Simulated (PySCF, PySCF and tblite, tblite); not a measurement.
**C₇H₁₂GeN₂: telling isomers apart by computed NMR**

Aim: see whether computed shieldings tell isomers of C₇H₁₂GeN₂ apart.

Computed with tblite 0.8.0 (tight binding) and PySCF 2.14.0 (DFT, with response routines of our own); each step states its level. Atoms count from 0 throughout.

### 1 The starting structure

22 atoms, charge 0, multiplicity 1; geometry from: UFF geometry. This is the first candidate.

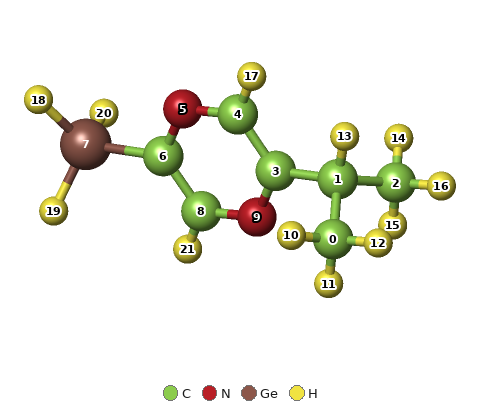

The starting geometry (carbon green, nitrogen red, germanium brown, hydrogen yellow), atoms numbered.

### 2 GFN2-xTB relaxation, isomer A, conformer 1

Job settings and geometry (Å):

```
{"job": {"xc": "GFN2-xTB", "basis": "xTB", "kind": "relax"}, "charge": 0, "multiplicity": 1}
C     -2.275600     1.216500    -1.236400
C     -1.957300     0.490900     0.058600
C     -2.719200    -0.834400     0.170200
C     -0.468300     0.239700     0.160200
C      0.286200     0.758200     1.234600
N      1.616400     0.508500     1.286100
C      2.244200    -0.234600     0.336000
Ge     4.127900    -0.595500     0.492100
C      1.499700    -0.779300    -0.707800
N      0.156600    -0.528100    -0.767500
H     -1.725100     2.174700    -1.289300
H     -2.022400     0.595200    -2.116400
H     -3.374800     1.453300    -1.266900
H     -2.277100     1.134000     0.908400
H     -2.490700    -1.335300     1.124500
H     -2.474600    -1.504800    -0.665700
H     -3.820200    -0.629200     0.148800
H     -0.178700     1.356200     1.997200
H      4.810000     0.557200     1.265500
H      4.743900    -0.714400    -0.923200
H      4.324700    -1.925600     1.257400
H      1.963900    -1.383700    -1.467300
```

Run with:

```bash
$ OMP_NUM_THREADS=1 python ens_run.py task.json out
```

One launch serves the whole session.

What it wrote:

```text
step      E/eV     max force
  0    -784.88165    2.798
  1    -785.10795    0.888
  2    -785.17303    0.751
  3    -785.23861    0.586
  4    -785.25908    0.495
  5    -785.27078    0.225
  6    -785.27537    0.174
  7    -785.27907    0.132
  8    -785.28151    0.130
  9    -785.28398    0.128
 10    -785.28612    0.127
 11    -785.28776    0.078
 12    -785.28886    0.075
 13    -785.28985    0.083
 14    -785.29108    0.095
 15    -785.29265    0.114
 16    -785.29424    0.120
 17    -785.29542    0.095
 18    -785.29614    0.065
 19    -785.29668    0.072
 20    -785.29728    0.083
 21    -785.29797    0.078
 22    -785.29864    0.059
 23    -785.29913    0.043
 24    -785.29943    0.037
 25    -785.29943    0.037
 26    -785.29955    0.031
 27    -785.29980    0.029
 28    -785.29988    0.026
 29    -785.30006    0.021
 30    -785.30015    0.019
 31    -785.30022    0.022
 32    -785.30028    0.025
 33    -785.30034    0.020
 34    -785.30040    0.017
 35    -785.30046    0.016
 36    -785.30053    0.019
 37    -785.30061    0.023
 38    -785.30067    0.017
 39    -785.30073    0.021
 40    -785.30078    0.022
 41    -785.30084    0.025
 42    -785.30090    0.021
 43    -785.30096    0.018
 44    -785.30101    0.020
 45    -785.30106    0.016
 46    -785.30109    0.012
 47    -785.30113    0.012
 48    -785.30116    0.011
 49    -785.30118    0.012
 50    -785.30120    0.011
 51    -785.30121    0.008
 52    -785.30122    0.007
 53    -785.30123    0.008
 54    -785.30124    0.006
 55    -785.30125    0.005
 56    -785.30125    0.006
 57    -785.30126    0.007
 58    -785.30127    0.008
 59    -785.30127    0.006
 60    -785.30127    0.003
```

Relaxing gained 0.420 eV and moved the atoms by 0.08 Å on average (rms).

GFN2-xTB relaxation, isomer A, conformer 2:

Job settings and geometry (Å):

```
{"job": {"xc": "GFN2-xTB", "basis": "xTB", "kind": "relax"}, "charge": 0, "multiplicity": 1}
C     -2.608400    -1.036700     0.881100
C     -1.962400    -0.075100    -0.129900
C     -2.527700     1.331100     0.001800
C     -0.456200    -0.062300     0.034300
C      0.158900     0.354100     1.240000
N      1.510400     0.343400     1.324700
C      2.292400    -0.060500     0.286300
Ge     4.206500    -0.097100     0.486000
C      1.690500    -0.502000    -0.889100
N      0.326300    -0.489600    -0.982600
H     -2.470600    -0.685400     1.923800
H     -3.711900    -1.101400     0.685300
H     -2.190200    -2.051100     0.789300
H     -2.194300    -0.452900    -1.143700
H     -3.629600     1.326800    -0.216500
H     -2.050000     2.011100    -0.723200
H     -2.385300     1.747400     1.023300
H     -0.429300     0.685000     2.076500
H      4.862500     0.196900    -0.882000
H      4.642900    -1.502000     0.983400
H      4.633600     0.978500     1.514900
H      2.281300    -0.839200    -1.723700
```

What it wrote:

```text
step      E/eV     max force
  0    -784.88683    2.665
  1    -785.10920    0.886
  2    -785.17427    0.731
  3    -785.23860    0.591
  4    -785.26036    0.513
  5    -785.27276    0.244
  6    -785.27797    0.184
  7    -785.28248    0.149
  8    -785.28570    0.164
  9    -785.28894    0.134
 10    -785.29152    0.127
 11    -785.29314    0.078
 12    -785.29391    0.068
 13    -785.29440    0.055
 14    -785.29489    0.060
 15    -785.29543    0.068
 16    -785.29593    0.063
 17    -785.29629    0.052
 18    -785.29654    0.039
 19    -785.29654    0.039
 20    -785.29665    0.034
 21    -785.29701    0.038
 22    -785.29716    0.034
 23    -785.29741    0.032
 24    -785.29757    0.038
 25    -785.29776    0.044
 26    -785.29796    0.044
 27    -785.29823    0.046
 28    -785.29857    0.047
 29    -785.29894    0.039
 30    -785.29923    0.037
 31    -785.29944    0.036
 32    -785.29964    0.042
 33    -785.29988    0.046
 34    -785.30015    0.039
 35    -785.30041    0.037
 36    -785.30062    0.036
 37    -785.30082    0.034
 38    -785.30099    0.033
 39    -785.30111    0.021
 40    -785.30116    0.016
 41    -785.30120    0.014
 42    -785.30124    0.017
 43    -785.30130    0.018
 44    -785.30136    0.018
 45    -785.30141    0.016
 46    -785.30146    0.016
 47    -785.30151    0.019
 48    -785.30155    0.016
 49    -785.30157    0.013
 50    -785.30159    0.009
 51    -785.30161    0.010
 52    -785.30163    0.012
 53    -785.30164    0.009
 54    -785.30165    0.006
 55    -785.30166    0.005
 56    -785.30166    0.004
 57    -785.30166    0.004
 58    -785.30166    0.004
 59    -785.30167    0.005
 60    -785.30167    0.005
 61    -785.30167    0.005
 62    -785.30168    0.008
 63    -785.30169    0.010
 64    -785.30169    0.009
 65    -785.30170    0.005
 66    -785.30170    0.004
 67    -785.30171    0.005
 68    -785.30171    0.005
 69    -785.30171    0.004
```

Gain 0.415 eV; displacement 0.08 Å root mean square.

### 3 Shieldings, isomer A, conformer 1: PBE0/6-31G*

Job settings and geometry (Å):

```
{"job": {"xc": "PBE0", "basis": "6-31G*", "kind": "nmr", "pop": true}, "charge": 0, "multiplicity": 1}
C     -2.255212     1.214018    -1.225303
C     -1.936410     0.496857     0.087290
C     -2.697827    -0.826899     0.176091
C     -0.459319     0.229334     0.169353
C      0.341081     0.730173     1.195186
N      1.637791     0.485492     1.256273
C      2.175891    -0.265850     0.299175
Ge     4.089102    -0.576622     0.507464
C      1.375606    -0.761694    -0.723889
N      0.081003    -0.519117    -0.788360
H     -1.733884     2.167711    -1.276513
H     -1.938243     0.599353    -2.063614
H     -3.324066     1.397355    -1.303628
H     -2.223390     1.136435     0.928992
H     -2.491055    -1.324709     1.121323
H     -2.389850    -1.480552    -0.635754
H     -3.768256    -0.650818     0.102911
H     -0.069114     1.344944     1.986800
H      4.682021     0.547856     1.275525
H      4.757569    -0.703964    -0.823419
H      4.339417    -1.848566     1.248769
H      1.796731    -1.371349    -1.515523
```

What it wrote:

```text
coarse grid: 83584 points
cycle   1  E = -2459.3955071425  dE =  9.314e-01  |g| = 5.238e-01  |ddm| = 4.629e+00
cycle   2  E = -2459.3878684545  dE =  7.639e-03  |g| = 5.799e-01  |ddm| = 9.851e-01
cycle   3  E = -2459.4484030860  dE = -6.053e-02  |g| = 7.235e-02  |ddm| = 5.251e-01
cycle   4  E = -2459.4492438566  dE = -8.408e-04  |g| = 3.806e-02  |ddm| = 8.255e-02
cycle   5  E = -2459.4495419983  dE = -2.981e-04  |g| = 5.059e-03  |ddm| = 3.755e-02
cycle   6  E = -2459.4495467274  dE = -4.729e-06  |g| = 2.250e-03  |ddm| = 7.501e-03
final grid: 177944 points
cycle   7  E = -2459.4496521397  dE =  1.818e-06  |g| = 3.514e-03  |ddm| = 5.761e-03
cycle   8  E = -2459.4496456817  dE =  6.458e-06  |g| = 6.072e-03  |ddm| = 9.188e-03
cycle   9  E = -2459.4496551968  dE = -9.515e-06  |g| = 6.014e-04  |ddm| = 6.116e-03
cycle  10  E = -2459.4496552902  dE = -9.345e-08  |g| = 4.908e-05  |ddm| = 5.924e-04
cycle  11  E = -2459.4496552908  dE = -6.057e-10  |g| = 7.758e-06  |ddm| = 5.704e-05
converged SCF energy = -2459.4496552908

GIAO shielding tensors (ppm)
atom      isotropic    diamagn.    paramagn.     s11        s22        s33       span
  0 C      172.487     248.419     -75.932    159.983    165.506    191.971     31.987
  1 C      160.707     245.167     -84.460    155.291    155.607    171.223     15.932
  2 C      172.156     248.478     -76.322    159.876    164.697    191.895     32.020
  3 C       40.942     254.539    -213.596    -37.967     -0.524    161.318    199.284
  4 C       57.230     260.090    -202.860    -39.209     63.271    147.629    186.838
  5 N      -92.607     327.216    -419.823   -414.721   -165.656    302.556    717.277
  6 C       47.137     249.288    -202.151    -32.105     18.966    154.549    186.654
  7 Ge    1714.907    2758.888   -1043.981   1613.505   1727.420   1803.797    190.292
  8 C       51.948     257.526    -205.579    -52.310     55.843    152.310    204.620
  9 N      -52.734     330.655    -383.389   -342.004   -130.475    314.275    656.279
 10 H       31.223      30.595       0.628     27.100     29.392     37.176     10.076
 11 H       30.590      30.640      -0.050     26.170     30.119     35.481      9.311
 12 H       31.208      30.439       0.769     27.305     28.762     37.556     10.251
 13 H       29.462      32.497      -3.035     26.337     27.210     34.840      8.503
 14 H       31.216      30.646       0.570     27.054     29.452     37.142     10.088
 15 H       30.653      30.682      -0.028     26.291     30.177     35.492      9.201
 16 H       31.190      30.470       0.720     27.306     28.701     37.564     10.258
 17 H       23.743      32.329      -8.586     19.969     22.073     29.185      9.216
 18 H       28.131      28.821      -0.690     20.967     23.465     39.962     18.995
 19 H       28.016      28.836      -0.820     20.885     23.634     39.529     18.644
 20 H       28.097      28.809      -0.712     21.972     22.794     39.524     17.551
 21 H       23.617      31.604      -7.987     18.924     22.329     29.599     10.675
```

Run time: 39 s. Hardware: 1 thread of Arm Neoverse V1, shared host; peak memory 0.97 GiB.

This run: HOMO -6.72 eV, LUMO -1.17 eV; dipole 0.99 D.

### 4 Shieldings, isomer A, conformer 2: PBE0/6-31G*

Job settings and geometry (Å):

```
{"job": {"xc": "PBE0", "basis": "6-31G*", "kind": "nmr", "pop": false}, "charge": 0, "multiplicity": 1}
C     -2.580688    -1.028679     0.887141
C     -1.941841    -0.084981    -0.133422
C     -2.499433     1.332615     0.007151
C     -0.445852    -0.081777     0.016787
C      0.204040     0.333650     1.179837
N      1.519596     0.328332     1.286152
C      2.229971    -0.092622     0.241626
Ge     4.158210    -0.077517     0.528422
C      1.580759    -0.503766    -0.915441
N      0.264668    -0.497760    -1.026164
H     -2.396179    -0.683934     1.902000
H     -3.655721    -1.073365     0.729632
H     -2.174661    -2.032514     0.783929
H     -2.156988    -0.453272    -1.141407
H     -3.572736     1.328245    -0.167860
H     -2.034236     1.998169    -0.716647
H     -2.315559     1.724130     1.005062
H     -0.339226     0.681617     2.048629
H      4.888623     0.202139    -0.745374
H      4.629180    -1.405906     1.022177
H      4.487988     0.952090     1.546953
H      2.139672    -0.845508    -1.779161
```

What it wrote:

```text
coarse grid: 83584 points
cycle   1  E = -2459.3947212574  dE =  9.300e-01  |g| = 5.199e-01  |ddm| = 4.642e+00
cycle   2  E = -2459.3904700906  dE =  4.251e-03  |g| = 5.642e-01  |ddm| = 9.641e-01
cycle   3  E = -2459.4467201802  dE = -5.625e-02  |g| = 6.766e-02  |ddm| = 4.885e-01
cycle   4  E = -2459.4473803331  dE = -6.602e-04  |g| = 3.940e-02  |ddm| = 7.955e-02
cycle   5  E = -2459.4477063460  dE = -3.260e-04  |g| = 7.336e-03  |ddm| = 4.242e-02
cycle   6  E = -2459.4477142200  dE = -7.874e-06  |g| = 4.849e-03  |ddm| = 1.215e-02
cycle   7  E = -2459.4477201761  dE = -5.956e-06  |g| = 6.684e-04  |ddm| = 5.268e-03
final grid: 177944 points
cycle   8  E = -2459.4477652017  dE =  9.233e-08  |g| = 1.062e-03  |ddm| = 2.597e-03
cycle   9  E = -2459.4477644858  dE =  7.159e-07  |g| = 1.991e-03  |ddm| = 3.045e-03
cycle  10  E = -2459.4477654741  dE = -9.883e-07  |g| = 1.818e-04  |ddm| = 2.041e-03
cycle  11  E = -2459.4477654818  dE = -7.739e-09  |g| = 2.804e-05  |ddm| = 1.964e-04
cycle  12  E = -2459.4477654820  dE = -1.692e-10  |g| = 7.742e-06  |ddm| = 3.319e-05
converged SCF energy = -2459.4477654820

GIAO shielding tensors (ppm)
atom      isotropic    diamagn.    paramagn.     s11        s22        s33       span
  0 C      172.368     248.429     -76.061    160.155    165.665    191.284     31.129
  1 C      158.290     245.716     -87.426    143.658    156.587    174.626     30.969
  2 C      172.363     248.749     -76.387    160.093    165.724    191.270     31.177
  3 C       40.606     253.649    -213.043    -37.369     -1.712    160.899    198.268
  4 C       58.179     260.755    -202.576    -42.687     55.984    161.240    203.927
  5 N      -89.115     327.013    -416.128   -412.977   -165.168    310.800    723.777
  6 C       47.615     249.079    -201.464    -32.477     20.614    154.709    187.185
  7 Ge    1714.886    2758.797   -1043.911   1613.367   1727.074   1804.217    190.849
  8 C       52.289     257.836    -205.547    -51.044     56.090    151.821    202.865
  9 N      -56.324     330.645    -386.969   -328.806   -129.318    289.153    617.959
 10 H       31.099      31.144      -0.045     27.245     30.266     35.787      8.541
 11 H       31.005      30.323       0.682     27.203     28.388     37.424     10.221
 12 H       30.981      30.381       0.599     26.929     29.388     36.625      9.696
 13 H       29.192      32.177      -2.986     26.143     26.880     34.553      8.410
 14 H       31.005      30.520       0.485     27.194     28.397     37.424     10.231
 15 H       30.986      30.690       0.296     26.948     29.391     36.618      9.670
 16 H       31.095      31.398      -0.303     27.240     30.250     35.794      8.554
 17 H       23.515      33.316      -9.801     19.405     20.824     30.316     10.911
 18 H       28.017      28.747      -0.730     20.915     23.549     39.586     18.671
 19 H       28.100      28.668      -0.568     22.001     22.761     39.538     17.536
 20 H       28.136      28.913      -0.777     20.944     23.553     39.911     18.967
 21 H       23.739      31.195      -7.456     19.235     22.525     29.458     10.223
```

Wall time 36 s (1 thread of Arm Neoverse V1, shared host); peak memory 1 GiB.

Key values: HOMO -6.71 eV, LUMO -1.09 eV; dipole 1.16 D.

### 5 Averages, isomer A: properties at PBE0/6-31G*

Job settings and geometry (Å):

```
{"job": {"study": "conf", "smiles": "CC(C)c1cn[c]([GeH3])cn1", "search": {"seed": 4830, "n_embed": 60, "ff_keep": 14, "window": 2.5, "nmax": 6, "temps": [250, 298.15, 350], "t_ref": 298.15, "order": 0.001}, "level": {"nmr": {"xc": "PBE0", "basis": "6-31G*"}}, "kind": "conf"}, "charge": 0, "multiplicity": 1}
C     -2.255212     1.214018    -1.225303
C     -1.936410     0.496857     0.087290
C     -2.697827    -0.826899     0.176091
C     -0.459319     0.229334     0.169353
C      0.341081     0.730173     1.195186
N      1.637791     0.485492     1.256273
C      2.175891    -0.265850     0.299175
Ge     4.089102    -0.576622     0.507464
C      1.375606    -0.761694    -0.723889
N      0.081003    -0.519117    -0.788360
H     -1.733884     2.167711    -1.276513
H     -1.938243     0.599353    -2.063614
H     -3.324066     1.397355    -1.303628
H     -2.223390     1.136435     0.928992
H     -2.491055    -1.324709     1.121323
H     -2.389850    -1.480552    -0.635754
H     -3.768256    -0.650818     0.102911
H     -0.069114     1.344944     1.986800
H      4.682021     0.547856     1.275525
H      4.757569    -0.703964    -0.823419
H      4.339417    -1.848566     1.248769
H      1.796731    -1.371349    -1.515523
```

What it wrote:

```text
conformer  sym    E(xTB)   E(DFT)   G(298.15 K)  weight  dipole/D
    1     C1      0.010    0.000    0.000   0.9247    0.989
    2     C1      0.000    1.144    1.486   0.0753    1.156

mean shielding (ppm) by class
class atoms           250 K   298.15 K      350 K
  0 C  0,2          172.324    172.325    172.326
  1 C  1             160.58    160.525    160.469
  2 C  3             40.925     40.917     40.909
  3 C  4              57.28     57.302     57.324
  4 N  5            -92.424    -92.344    -92.262
  5 C  6             47.162     47.173     47.184
  6 Ge 7           1714.906   1714.906   1714.905
  7 C  8             51.966     51.974     51.982
  8 N  9            -52.923    -53.005    -53.088
  9 H  10,11,12      31.014     31.015     31.015
 10 H  13            29.448     29.442     29.435
 11 H  17            23.731     23.725      23.72
 12 H  18,19,20      28.082     28.082     28.082
 13 H  21            23.624     23.626     23.629
```

The search (ETKDG and KDG, UFF, GFN2-xTB) embedded 60 structures, kept 2 distinct ones after the force field and 2 after xTB; 2 were carried on (window 2.5 kcal/mol at the search's own energies). Energies: PBE0/6-31G* with D3(BJ).

The conformers at 298 K:

```csv
no.,group,mirror pair,ΔE xTB,ΔE DFT,ΔG,weight (%),μ (D),C0–C1–C3–N9 (°),"A, B, C (GHz)"
1,C1,no,0.01,0.00,0.00,92.5,0.99,-60,"3.34, 0.37, 0.36"
2,C1,no,0.00,1.14,1.49,7.5,1.16,118,"3.28, 0.37, 0.36"
```

Energies in kcal/mol. ΔG holds xTB vibrations and rotation, symmetry numbers and mirror pairs.

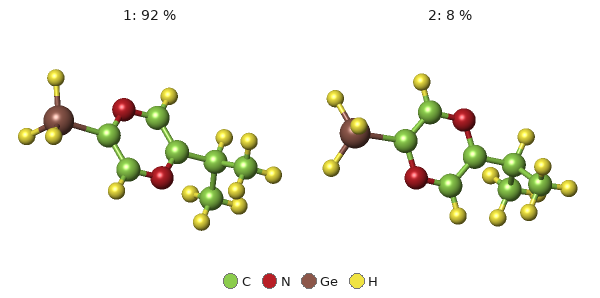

The conformers with their weights.

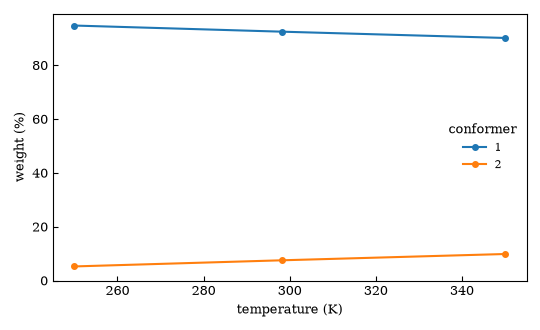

Weights against temperature.

How the weights hang on the way they are made:

```csv
scheme,1,2,mean μ (D)
DFT free energy,92,8,1.00
"DFT energy, symmetry counted",87,13,1.01
DFT energy alone,87,13,1.01
"xTB energy, symmetry counted",50,50,1.07
xTB free energy,64,36,1.05
lowest conformer only,100,0,0.99
equal weights,50,50,1.07
conformers found from three starts alone,0,100,1.16
```

Shifts against references run at the same level (¹³C TMS 196.4, ¹H TMS 32.41, ¹⁵N NH3 261.4 ppm of shielding), by class of atoms, at 298 K:

```csv
atoms,environment,no. 1,no. 2,average
C3,substituted aromatic carbon next to a ring nitrogen,155.4,155.8,155.5
C6,substituted aromatic carbon next to a ring nitrogen,149.3,148.8,149.2
C8,aromatic CH next to a ring nitrogen,144.4,144.1,144.4
C4,aromatic CH next to a ring nitrogen,139.2,138.2,139.1
C1,sp3 CH on an aromatic ring,35.7,38.1,35.9
"C0, C2",methyl carbon,24.1,24.0,24.1
H21,hydrogen on an aromatic CH next to a ring nitrogen,8.79,8.67,8.79
H17,hydrogen on an aromatic CH next to a ring nitrogen,8.67,8.90,8.69
"H18, H19, H20",hydrogen on a germanium bonded to C,4.33,4.33,4.33
H13,hydrogen on an sp3 CH on an aromatic ring,2.95,3.22,2.97
"H10, H11, H12 and 3 more",hydrogen on a methyl carbon,1.40,1.38,1.40
N5,pyridine-type ring nitrogen,354.0,350.5,353.8
N9,pyridine-type ring nitrogen,314.2,317.8,314.4
Ge7,"germanium bonded to C, 3 H",1715 (σ),1715 (σ),1715 (σ)
```

Effective distances for nuclear Overhauser effects, ⟨r⁻⁶⟩^(−1/6) over all pairs of two classes (Å): H13···H17 2.44; H10···H13 2.61; H18···H21 3.52; H10···H17 3.84.

(Part 1 of 4 ends here.)
